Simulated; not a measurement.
# Neighbours in SiGe, shell by shell

SiGe, tetragonal, space group P4/mmm (No. 123), a = 3.632 Å and c = 2.578 Å. This is the relaxed structure, by LDA.

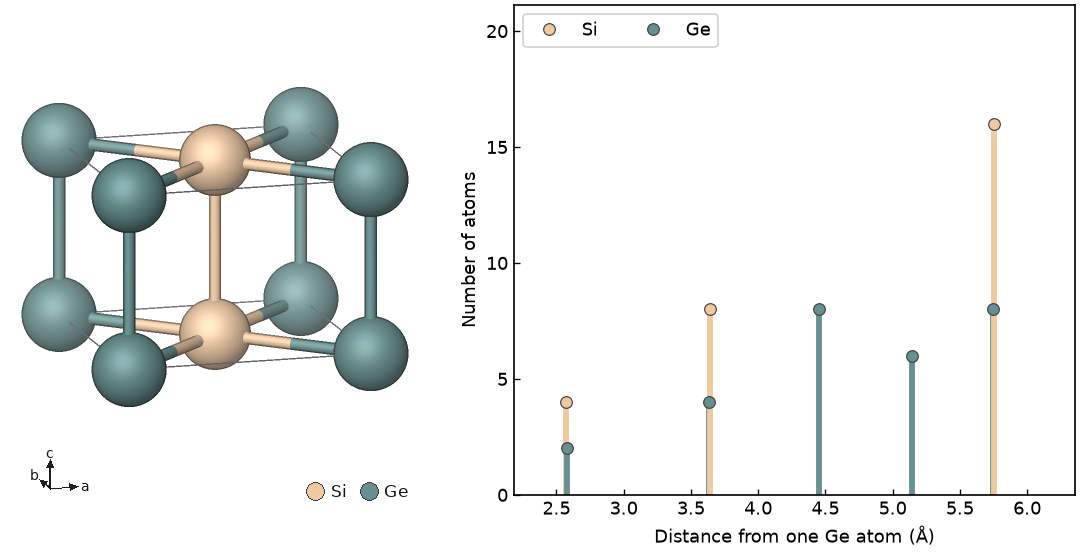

Counting outward from one Ge, the atoms come in shells: 4 Si at 2.57 Å, 2 Ge at 2.58 Å, 4 Ge at 3.63 Å and 8 Si at 3.64 Å. These are the distances at which a pair distribution function of the crystal peaks. The nearest other Ge atoms lie 2.58 Å away, 1.00 times as far as the first shell.

| distance (Å) | element | atoms |
| --- | --- | --- |
| 2.569 | Si | 4 |
| 2.578 | Ge | 2 |
| 3.632 | Ge | 4 |
| 3.639 | Si | 8 |
| 4.454 | Ge | 8 |
| 5.143 | Ge | 6 |
| 5.748 | Ge | 8 |
| 5.752 | Si | 16 |

The structure was constructed for the calculation and doesn't come from an experiment.

Run time: 45 s on 4 threads of Arm Neoverse V2, shared host (cell relaxation, LDA, SiGe, 4 atoms, k-mesh 12×8×8, cutoff 420 eV).
